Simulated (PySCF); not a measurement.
**C₄H₇F: spin-spin couplings at several levels of theory**

Aim: compute the spin-spin couplings of C₄H₇F (`C=C[C@H](C)F`) at several levels, and see how far they spread and what each costs.

Programs: PySCF 2.14.0, with density-fitted response routines of our own. Each step states its level of theory. These are calculated values for one molecule in the gas phase, unless marked as measured. Atoms are numbered from 0 throughout.

**1. The molecule as given**

12 atoms, charge 0, multiplicity 1; geometry from: GFN2-xTB. The atoms were then displaced at random by about 0.01 Å, so the start is not that level's minimum.

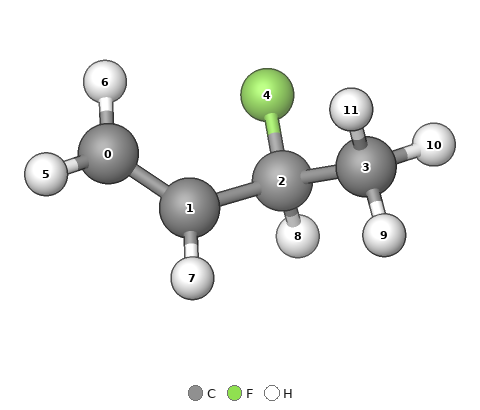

As it starts; carbon grey, fluorine green, hydrogen white, atoms numbered; sticks join atoms by distance.

**2. Geometry optimisation at PBE0-D3(BJ)/def2-SVP**

Job settings and geometry (Å):

```
{"job": {"xc": "PBE0", "basis": "def2-SVP", "d3": "d3bj", "grid": 1, "shake": 0.01, "kind": "geom"}, "charge": 0, "multiplicity": 1}
C      1.942440     0.371670    -0.072760
C      0.868270    -0.380110    -0.288420
C     -0.401920    -0.355320     0.526540
C     -1.547420     0.123710    -0.284970
F     -0.237070     0.475570     1.616870
H      2.793010     0.352900    -0.704080
H      1.953550     1.101900     0.735720
H      0.862470    -1.083170    -1.103690
H     -0.577880    -1.346590     0.973350
H     -1.762000    -0.563640    -1.096670
H     -2.474770     0.157700     0.357120
H     -1.378980     1.117120    -0.668030
```

On the command line:

```bash
$ OMP_NUM_THREADS=1 python probes_run.py task.json out
```

This one command runs all jobs of the session in turn.

What it wrote:

```text
step   0  E = -255.97889073  max force = 0.035446
step   1  E = -255.98260164  max force = 0.005865
step   2  E = -255.98267461  max force = 0.002264
step   3  E = -255.98269195  max force = 0.002014
step   4  E = -255.98272998  max force = 0.000313
step   5  E = -255.98273398  max force = 0.000260
optimisation converged
```

It took 20 s on 1 thread of Arm Neoverse V2, shared host; peak memory 0.43 GiB.

Along the way:

```csv
step,energy from step 0 (eV),largest force component (eV/Å)
0,0.0000,1.8227
1,-0.1010,0.3016
2,-0.1030,0.1164
3,-0.1034,0.1036
4,-0.1045,0.0161
5,-0.1046,0.0134
```

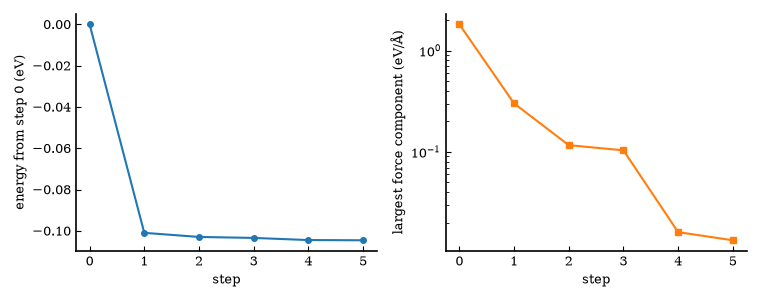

Energy and force, step by step.

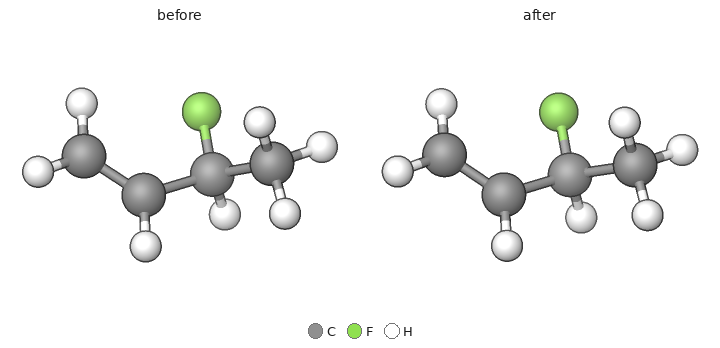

Before and after, at one scale.

Close pairs (by a distance rule), those that changed most:

```csv
bond,before (Å),after (Å),change (Å)
C0–H5,1.059,1.093,+0.033
C2–C3,1.483,1.516,+0.033
C3–H10,1.128,1.099,-0.029
C3–H11,1.078,1.100,+0.022
C1–H7,1.077,1.097,+0.020
C3–H9,1.085,1.100,+0.015
C1–C2,1.509,1.497,-0.012
C2–H8,1.101,1.108,+0.006
```

The next job starts from the end point, and lists it.

```csv
at the end point,value
point group (found at 0.08 Å tolerance),C1
"rotational constants (GHz, main isotopes)","8.129, 4.076, 3.067"
dipole moment (D),1.69
```

**3. J couplings: LDA/pcJ-1**

Job settings and geometry (Å):

```
{"job": {"kind": "j", "xc": "LDA", "basis": "pcJ-1"}, "charge": 0, "multiplicity": 1}
C      1.871841     0.374227    -0.106455
C      0.806827    -0.393842    -0.325422
C     -0.417889    -0.401444     0.536268
C     -1.662481     0.030387    -0.213566
F     -0.242921     0.431679     1.620722
H      2.739558     0.350174    -0.770187
H      1.902914     1.048039     0.753132
H      0.776319    -1.075451    -1.183863
H     -0.566364    -1.424398     0.933992
H     -1.864686    -0.647340    -1.056110
H     -2.533140     0.021955     0.457573
H     -1.527650     1.047887    -0.609340
```

With the program's defaults for keys left out, this is: LDA/pcJ-1 indirect spin-spin coupling, non-relativistic, gas phase.

What it wrote:

```text
coarse grid: 9776 points
cycle   1  E = -254.2270278096  dE =  2.423e-01  |g| = 6.294e-01  |ddm| = 2.639e+00
cycle   2  E = -254.1119707896  dE =  1.151e-01  |g| = 9.915e-01  |ddm| = 1.322e+00
cycle   3  E = -254.3087499545  dE = -1.968e-01  |g| = 1.502e-01  |ddm| = 8.681e-01
cycle   4  E = -254.3108594177  dE = -2.109e-03  |g| = 1.021e-01  |ddm| = 1.750e-01
cycle   5  E = -254.3131274766  dE = -2.268e-03  |g| = 2.944e-02  |ddm| = 8.641e-02
cycle   6  E = -254.3133262916  dE = -1.988e-04  |g| = 5.871e-03  |ddm| = 2.389e-02
cycle   7  E = -254.3133338779  dE = -7.586e-06  |g| = 8.461e-04  |ddm| = 5.220e-03
final grid: 94040 points
cycle   8  E = -254.3582282260  dE = -1.366e-04  |g| = 5.779e-03  |ddm| = 2.040e-02
cycle   9  E = -254.3582201910  dE =  8.035e-06  |g| = 7.919e-03  |ddm| = 8.681e-03
cycle  10  E = -254.3582326962  dE = -1.251e-05  |g| = 1.784e-03  |ddm| = 6.368e-03
cycle  11  E = -254.3582328786  dE = -1.824e-07  |g| = 1.182e-03  |ddm| = 1.868e-03
cycle  12  E = -254.3582331536  dE = -2.750e-07  |g| = 2.621e-04  |ddm| = 9.250e-04
cycle  13  E = -254.3582331719  dE = -1.825e-08  |g| = 2.395e-05  |ddm| = 2.084e-04
cycle  14  E = -254.3582331720  dE = -8.674e-11  |g| = 9.722e-06  |ddm| = 2.279e-05
converged SCF energy = -254.3582331720

Indirect spin-spin couplings (Hz)
  i      j    bonds     total        FC       PSO       DSO        SD
  0 C    1 C    1     58.196    67.890    -9.854     0.160         -
  0 C    2 C    2     -0.730    -0.368    -0.339    -0.024         -
  0 C    3 C    3      0.813     0.739     0.136    -0.062         -
  0 C    4 F    3     13.560    15.890    -2.364     0.016     0.017
  0 C    5 H    1    132.199   131.138     0.490     0.571         -
  0 C    6 H    1    130.303   129.330     0.312     0.660         -
  0 C    7 H    2      1.275     3.005    -1.217    -0.514         -
  0 C    8 H    3      1.496     1.598     0.295    -0.398         -
  0 C    9 H    4      0.579     0.596     0.264    -0.281         -
  0 C   10 H    4      1.026     1.040     0.358    -0.372         -
  0 C   11 H    4     -0.197    -0.188     0.045    -0.054         -
  1 C    2 C    1     31.089    32.782    -1.969     0.277         -
  1 C    3 C    2      1.536     1.763    -0.241     0.015         -
  1 C    4 F    2      5.287     9.369    -4.361    -0.045     0.324
  1 C    5 H    2      2.628     4.392    -1.281    -0.483         -
  1 C    6 H    2     -0.386     1.555    -1.522    -0.419         -
  1 C    7 H    1    124.968   123.774     0.327     0.867         -
  1 C    8 H    2     -0.651    -0.502    -0.115    -0.034         -
  1 C    9 H    3      0.678     0.722    -0.101     0.058         -
  1 C   10 H    3      8.013     8.045     0.398    -0.430         -
  1 C   11 H    3      2.783     2.751    -0.046     0.079         -
  2 C    3 C    1     24.254    24.975    -0.962     0.241         -
  2 C    4 F    1   -246.330  -289.432    22.756     0.840    19.505
  2 C    5 H    3      7.973     8.066     0.335    -0.429         -
  2 C    6 H    3      5.908     5.975    -0.047    -0.019         -
  2 C    7 H    2     12.898    13.042    -0.081    -0.063         -
  2 C    8 H    1    116.461   115.714    -0.486     1.233         -
  2 C    9 H    2      3.841     3.784     0.077    -0.021         -
  2 C   10 H    2     -3.781    -3.638    -0.094    -0.049         -
  2 C   11 H    2     -4.591    -4.486    -0.080    -0.025         -
  3 C    4 F    2     14.066    15.792    -2.210    -0.081     0.565
  3 C    5 H    4     -1.172    -1.165     0.287    -0.293         -
  3 C    6 H    4     -1.094    -1.076     0.201    -0.219         -
  3 C    7 H    3      0.675     0.671     0.041    -0.036         -
  3 C    8 H    2     -1.051    -0.929     0.024    -0.146         -
  3 C    9 H    1     99.012    97.033     1.312     0.667         -
  3 C   10 H    1    104.617   102.784     1.153     0.679         -
  3 C   11 H    1    104.253   102.462     1.087     0.704         -
  4 F    5 H    4      4.344     4.863     1.033    -1.427    -0.125
  4 F    6 H    4      1.900     2.550    -1.925     1.299    -0.025
  4 F    7 H    3     17.219    19.017     0.267    -2.103     0.038
  4 F    8 H    2     42.503    37.395     9.333    -0.985    -3.240
  4 F    9 H    3     48.678    49.967     0.849    -2.084    -0.054
  4 F   10 H    3      7.663     6.669     1.549    -0.171    -0.384
  4 F   11 H    3     10.931    10.043     1.521    -0.263    -0.370
  5 H    6 H    2      2.582     2.343     3.592    -3.353         -
  5 H    7 H    3      9.305     9.753     0.179    -0.628         -
  5 H    8 H    4     -1.729    -1.608     1.509    -1.630         -
  5 H   10 H    5      0.280     0.373     1.303    -1.396         -
  6 H    7 H    3     13.391    13.920     2.620    -3.149         -
  6 H    8 H    4     -1.830    -1.652     1.234    -1.411         -
  6 H   10 H    5     -0.228    -0.111     1.036    -1.152         -
  7 H    8 H    3      1.452     1.456     0.351    -0.355         -
  7 H    9 H    4      0.562     0.532    -0.969     1.000         -
  7 H   11 H    4     -0.201    -0.138     0.523    -0.587         -
  8 H    9 H    3      1.340     1.393     0.282    -0.335         -
  8 H   10 H    3      4.693     4.778     0.239    -0.324         -
  8 H   11 H    3     11.267    11.393     2.710    -2.836         -
  9 H   10 H    2     -9.291    -9.427     2.639    -2.502         -
  9 H   11 H    2     -9.325    -9.456     2.552    -2.422         -
 10 H   11 H    2     -7.331    -7.452     2.550    -2.429         -
```

Run time: 13 s. Hardware: 1 thread of Arm Neoverse V2, shared host; peak memory 0.64 GiB.

Couplings of 1 Hz or more, nine at most for each number of bonds, with means over like pairs (isotopes 13C, 19F, 1H):

```csv
pair,bonds,J (Hz),Fermi contact (Hz),dihedral (°)
C2–F4,1,-246.3,-289.4,–
C0–H5,1,132.2,131.1,–
C0–H6,1,130.3,129.3,–
C1–H7,1,125.0,123.8,–
C2–H8,1,116.5,115.7,–
C3–H9,1,102.6,100.8,–
C0–C1,1,58.2,67.9,–
C1–C2,1,31.1,32.8,–
C2–C3,1,24.3,25.0,–
F4–H8,2,42.5,37.4,–
C3–F4,2,14.1,15.8,–
C2–H7,2,12.9,13.0,–
H9–H10,2,-8.6,-8.8,–
C1–F4,2,5.3,9.4,–
C1–H5,2,2.6,4.4,–
H5–H6,2,2.6,2.3,–
C1–C3,2,1.5,1.8,–
C2–H9,2,-1.5,-1.4,–
F4–H9,3,22.4,22.2,–
F4–H7,3,17.2,19.0,177
C0–F4,3,13.6,15.9,-4
H6–H7,3,13.4,13.9,-180
H5–H7,3,9.3,9.8,0
C2–H5,3,8.0,8.1,-179
C2–H6,3,5.9,6.0,1
H8–H9,3,5.8,5.9,–
C1–H9,3,3.8,3.8,–
F4–H5,4,4.3,4.9,–
F4–H6,4,1.9,2.5,–
H6–H8,4,-1.8,-1.7,–
H5–H8,4,-1.7,-1.6,–
C3–H5,4,-1.2,-1.2,–
C3–H6,4,-1.1,-1.1,–
```

The spin-dipole term was solved for some atoms only; pairs without it lack that part.

**4. Indirect couplings: PBE/pcJ-1**

Same as in step 3 but for these lines:

```diff
@@ -1,2 +1,2 @@
-{"job": {"kind": "j", "xc": "LDA", "basis": "pcJ-1"}, "charge": 0, "multiplicity": 1}
+{"job": {"kind": "j", "xc": "PBE", "basis": "pcJ-1"}, "charge": 0, "multiplicity": 1}
 C      1.871841     0.374227    -0.106455
```

With the program's defaults for keys left out, this is: PBE/pcJ-1 indirect spin-spin coupling, non-relativistic, gas phase.

What it wrote:

```text
coarse grid: 9776 points
cycle   1  E = -256.0188950026  dE =  2.655e-01  |g| = 6.249e-01  |ddm| = 2.635e+00
cycle   2  E = -255.9068415712  dE =  1.121e-01  |g| = 9.955e-01  |ddm| = 1.334e+00
cycle   3  E = -256.0979528273  dE = -1.911e-01  |g| = 1.536e-01  |ddm| = 8.803e-01
cycle   4  E = -256.1014846754  dE = -3.532e-03  |g| = 7.917e-02  |ddm| = 1.638e-01
cycle   5  E = -256.1028150927  dE = -1.330e-03  |g| = 2.964e-02  |ddm| = 7.096e-02
cycle   6  E = -256.1030189230  dE = -2.038e-04  |g| = 5.200e-03  |ddm| = 2.349e-02
cycle   7  E = -256.1030249602  dE = -6.037e-06  |g| = 8.294e-04  |ddm| = 4.732e-03
final grid: 94040 points
cycle   8  E = -256.1537872628  dE = -1.536e-04  |g| = 1.336e-02  |ddm| = 2.785e-02
cycle   9  E = -256.1537145488  dE =  7.271e-05  |g| = 2.331e-02  |ddm| = 2.570e-02
cycle  10  E = -256.1538268810  dE = -1.123e-04  |g| = 3.385e-03  |ddm| = 1.677e-02
cycle  11  E = -256.1538288163  dE = -1.935e-06  |g| = 1.242e-03  |ddm| = 3.282e-03
cycle  12  E = -256.1538290782  dE = -2.619e-07  |g| = 7.277e-04  |ddm| = 1.302e-03
cycle  13  E = -256.1538292073  dE = -1.291e-07  |g| = 5.306e-05  |ddm| = 5.640e-04
cycle  14  E = -256.1538292077  dE = -4.505e-10  |g| = 1.951e-05  |ddm| = 5.228e-05
converged SCF energy = -256.1538292077

Indirect spin-spin couplings (Hz)
  i      j    bonds     total        FC       PSO       DSO        SD
  0 C    1 C    1     70.390    79.710    -9.481     0.161         -
  0 C    2 C    2     -1.498    -1.180    -0.294    -0.024         -
  0 C    3 C    3      2.156     2.085     0.132    -0.061         -
  0 C    4 F    3     14.091    16.278    -2.136     0.017    -0.067
  0 C    5 H    1    155.544   154.484     0.492     0.568         -
  0 C    6 H    1    154.723   153.763     0.306     0.655         -
  0 C    7 H    2     -0.449     1.259    -1.194    -0.514         -
  0 C    8 H    3      3.650     3.746     0.302    -0.398         -
  0 C    9 H    4      0.534     0.547     0.268    -0.280         -
  0 C   10 H    4      1.389     1.402     0.358    -0.372         -
  0 C   11 H    4     -0.268    -0.259     0.044    -0.053         -
  1 C    2 C    1     41.466    43.078    -1.888     0.276         -
  1 C    3 C    2      0.655     0.858    -0.218     0.015         -
  1 C    4 F    2     10.833    14.690    -4.109    -0.045     0.298
  1 C    5 H    2      0.955     2.693    -1.256    -0.483         -
  1 C    6 H    2     -1.922    -0.013    -1.491    -0.419         -
  1 C    7 H    1    147.234   146.051     0.321     0.863         -
  1 C    8 H    2     -2.453    -2.312    -0.106    -0.035         -
  1 C    9 H    3      0.823     0.860    -0.095     0.058         -
  1 C   10 H    3      8.807     8.839     0.398    -0.430         -
  1 C   11 H    3      3.064     3.029    -0.045     0.079         -
  2 C    3 C    1     34.145    34.873    -0.969     0.240         -
  2 C    4 F    1   -257.472  -298.099    19.356     0.843    20.428
  2 C    5 H    3      9.561     9.653     0.337    -0.429         -
  2 C    6 H    3      6.575     6.640    -0.046    -0.019         -
  2 C    7 H    2     13.303    13.443    -0.075    -0.065         -
  2 C    8 H    1    139.697   138.967    -0.498     1.229         -
  2 C    9 H    2      2.829     2.789     0.062    -0.022         -
  2 C   10 H    2     -5.234    -5.094    -0.090    -0.050         -
  2 C   11 H    2     -6.229    -6.129    -0.075    -0.026         -
  3 C    4 F    2     18.710    20.631    -2.337    -0.080     0.496
  3 C    5 H    4     -1.650    -1.643     0.287    -0.293         -
  3 C    6 H    4     -1.581    -1.563     0.201    -0.219         -
  3 C    7 H    3      1.066     1.063     0.039    -0.036         -
  3 C    8 H    2     -2.189    -2.068     0.026    -0.146         -
  3 C    9 H    1    118.902   117.031     1.209     0.662         -
  3 C   10 H    1    124.970   123.233     1.064     0.674         -
  3 C   11 H    1    124.867   123.170     0.999     0.698         -
  4 F    5 H    4      4.635     5.156     1.048    -1.428    -0.141
  4 F    6 H    4      1.484     2.136    -1.942     1.299    -0.009
  4 F    7 H    3     19.064    20.909     0.328    -2.104    -0.069
  4 F    8 H    2     51.408    46.705     9.164    -0.987    -3.474
  4 F    9 H    3     49.832    51.201     0.847    -2.084    -0.132
  4 F   10 H    3      7.337     6.461     1.447    -0.171    -0.400
  4 F   11 H    3      9.899     9.101     1.442    -0.263    -0.381
  5 H    6 H    2      2.390     2.142     3.610    -3.362         -
  5 H    7 H    3     11.027    11.475     0.182    -0.630         -
  5 H    8 H    4     -2.535    -2.417     1.513    -1.631         -
  5 H   10 H    5      0.315     0.405     1.307    -1.397         -
  6 H    7 H    3     17.080    17.607     2.626    -3.153         -
  6 H    8 H    4     -2.648    -2.473     1.237    -1.411         -
  6 H   10 H    5     -0.322    -0.208     1.038    -1.152         -
  7 H    8 H    3      2.070     2.074     0.354    -0.358         -
  7 H    9 H    4      0.565     0.534    -0.969     1.000         -
  7 H   11 H    4     -0.178    -0.117     0.527    -0.588         -
  8 H    9 H    3      1.679     1.729     0.287    -0.338         -
  8 H   10 H    3      5.309     5.390     0.245    -0.326         -
  8 H   11 H    3     13.446    13.569     2.715    -2.839         -
  9 H   10 H    2    -13.117   -13.254     2.647    -2.510         -
  9 H   11 H    2    -13.218   -13.348     2.561    -2.430         -
 10 H   11 H    2    -10.828   -10.951     2.560    -2.437         -
```

Wall time 18 s (1 thread of Arm Neoverse V2, shared host); peak memory 0.67 GiB.

In short: J(C2,F4) -257.5 Hz, J(C0,H5) 155.5 Hz, J(C0,H6) 154.7 Hz (means over like pairs).

**5. Indirect couplings: KT2/pcJ-1**

Same as in step 4 but for these lines:

```diff
@@ -1,2 +1,2 @@
-{"job": {"kind": "j", "xc": "PBE", "basis": "pcJ-1"}, "charge": 0, "multiplicity": 1}
+{"job": {"kind": "j", "xc": "KT2", "basis": "pcJ-1"}, "charge": 0, "multiplicity": 1}
 C      1.871841     0.374227    -0.106455
```

Method: KT2/pcJ-1 indirect spin-spin coupling, non-relativistic, gas phase.

What it wrote:

```text
coarse grid: 9776 points
cycle   1  E = -260.3989913963  dE =  2.891e-01  |g| = 7.084e-01  |ddm| = 2.620e+00
cycle   2  E = -260.2430892804  dE =  1.559e-01  |g| = 1.196e+00  |ddm| = 1.629e+00
cycle   3  E = -260.4858110622  dE = -2.427e-01  |g| = 1.763e-01  |ddm| = 1.190e+00
cycle   4  E = -260.4919733938  dE = -6.162e-03  |g| = 5.723e-02  |ddm| = 1.747e-01
cycle   5  E = -260.4925596210  dE = -5.862e-04  |g| = 3.305e-02  |ddm| = 6.489e-02
cycle   6  E = -260.4928363531  dE = -2.767e-04  |g| = 4.952e-03  |ddm| = 2.719e-02
cycle   7  E = -260.4928422589  dE = -5.906e-06  |g| = 9.631e-04  |ddm| = 5.090e-03
final grid: 94040 points
cycle   8  E = -260.5408014010  dE = -6.134e-04  |g| = 3.102e-02  |ddm| = 3.990e-02
cycle   9  E = -260.5404726832  dE =  3.287e-04  |g| = 5.356e-02  |ddm| = 5.473e-02
cycle  10  E = -260.5409331873  dE = -4.605e-04  |g| = 5.889e-03  |ddm| = 4.066e-02
cycle  11  E = -260.5409364730  dE = -3.286e-06  |g| = 4.015e-03  |ddm| = 7.320e-03
cycle  12  E = -260.5409407611  dE = -4.288e-06  |g| = 8.638e-04  |ddm| = 3.388e-03
cycle  13  E = -260.5409409518  dE = -1.906e-07  |g| = 9.342e-05  |ddm| = 7.733e-04
cycle  14  E = -260.5409409539  dE = -2.148e-09  |g| = 2.110e-05  |ddm| = 1.225e-04
cycle  15  E = -260.5409409540  dE = -1.050e-10  |g| = 4.767e-06  |ddm| = 2.932e-05
converged SCF energy = -260.5409409540

Indirect spin-spin couplings (Hz)
  i      j    bonds     total        FC       PSO       DSO        SD
  0 C    1 C    1     58.813    67.303    -8.651     0.160         -
  0 C    2 C    2     -1.805    -1.510    -0.271    -0.023         -
  0 C    3 C    3      1.376     1.307     0.130    -0.061         -
  0 C    4 F    3     10.368    12.304    -1.924     0.016    -0.028
  0 C    5 H    1    166.855   165.822     0.485     0.548         -
  0 C    6 H    1    165.066   164.114     0.315     0.636         -
  0 C    7 H    2      0.142     1.774    -1.115    -0.516         -
  0 C    8 H    3      2.895     2.986     0.307    -0.398         -
  0 C    9 H    4      0.557     0.571     0.267    -0.281         -
  0 C   10 H    4      1.440     1.451     0.360    -0.372         -
  0 C   11 H    4     -0.351    -0.341     0.043    -0.053         -
  1 C    2 C    1     31.794    33.255    -1.737     0.276         -
  1 C    3 C    2      0.428     0.623    -0.210     0.015         -
  1 C    4 F    2      5.688     9.115    -3.851    -0.045     0.470
  1 C    5 H    2      1.555     3.204    -1.163    -0.486         -
  1 C    6 H    2     -1.617     0.202    -1.397    -0.421         -
  1 C    7 H    1    156.524   155.350     0.328     0.846         -
  1 C    8 H    2     -2.185    -2.044    -0.104    -0.037         -
  1 C    9 H    3      0.604     0.636    -0.088     0.057         -
  1 C   10 H    3     10.121    10.157     0.395    -0.431         -
  1 C   11 H    3      3.116     3.086    -0.048     0.078         -
  2 C    3 C    1     25.449    26.125    -0.916     0.240         -
  2 C    4 F    1   -254.685  -294.756    18.096     0.843    21.132
  2 C    5 H    3     11.193    11.286     0.337    -0.430         -
  2 C    6 H    3      7.230     7.296    -0.046    -0.020         -
  2 C    7 H    2     15.038    15.165    -0.061    -0.067         -
  2 C    8 H    1    148.273   147.581    -0.523     1.214         -
  2 C    9 H    2      3.213     3.178     0.059    -0.024         -
  2 C   10 H    2     -6.269    -6.133    -0.085    -0.051         -
  2 C   11 H    2     -7.550    -7.452    -0.071    -0.028         -
  3 C    4 F    2     12.958    14.717    -2.308    -0.081     0.630
  3 C    5 H    4     -2.363    -2.357     0.288    -0.294         -
  3 C    6 H    4     -2.247    -2.229     0.201    -0.219         -
  3 C    7 H    3      1.092     1.088     0.041    -0.037         -
  3 C    8 H    2     -2.052    -1.928     0.024    -0.148         -
  3 C    9 H    1    124.687   122.909     1.130     0.648         -
  3 C   10 H    1    131.239   129.591     0.988     0.659         -
  3 C   11 H    1    131.102   129.489     0.929     0.684         -
  4 F    5 H    4      4.952     5.510     1.085    -1.433    -0.210
  4 F    6 H    4      1.342     1.882    -1.885     1.296     0.049
  4 F    7 H    3     18.692    20.545     0.365    -2.109    -0.109
  4 F    8 H    2     53.681    49.886     8.833    -1.001    -4.037
  4 F    9 H    3     53.450    54.852     0.849    -2.089    -0.162
  4 F   10 H    3      6.255     5.501     1.396    -0.178    -0.464
  4 F   11 H    3      9.079     8.380     1.405    -0.270    -0.435
  5 H    6 H    2      1.284     1.039     3.637    -3.392         -
  5 H    7 H    3     13.866    14.329     0.179    -0.642         -
  5 H    8 H    4     -4.006    -3.888     1.518    -1.636         -
  5 H   10 H    5      0.402     0.494     1.309    -1.401         -
  5 H   11 H    5      0.217     0.292     0.653    -0.728         -
  6 H    7 H    3     22.902    23.420     2.645    -3.163         -
  6 H    8 H    4     -4.094    -3.914     1.238    -1.418         -
  6 H   10 H    5     -0.518    -0.402     1.039    -1.155         -
  6 H   11 H    5      0.188     0.272     0.033    -0.117         -
  7 H    8 H    3      2.569     2.576     0.361    -0.368         -
  7 H    9 H    4      0.571     0.540    -0.966     0.997         -
  7 H   10 H    4     -0.184    -0.120     1.512    -1.576         -
  7 H   11 H    4     -0.337    -0.276     0.533    -0.594         -
  8 H    9 H    3      1.890     1.942     0.297    -0.348         -
  8 H   10 H    3      6.340     6.423     0.254    -0.337         -
  8 H   11 H    3     17.389    17.518     2.719    -2.848         -
  9 H   10 H    2    -18.034   -18.163     2.667    -2.537         -
  9 H   11 H    2    -18.152   -18.276     2.580    -2.457         -
 10 H   11 H    2    -14.972   -15.085     2.578    -2.465         -
```

Run time: 19 s. Hardware: 1 thread of Arm Neoverse V2, shared host; peak memory 0.67 GiB.

Key values: J(C2,F4) -254.7 Hz, J(C0,H5) 166.9 Hz, J(C0,H6) 165.1 Hz (means over like pairs).

(Part 1 of 4 ends here.)
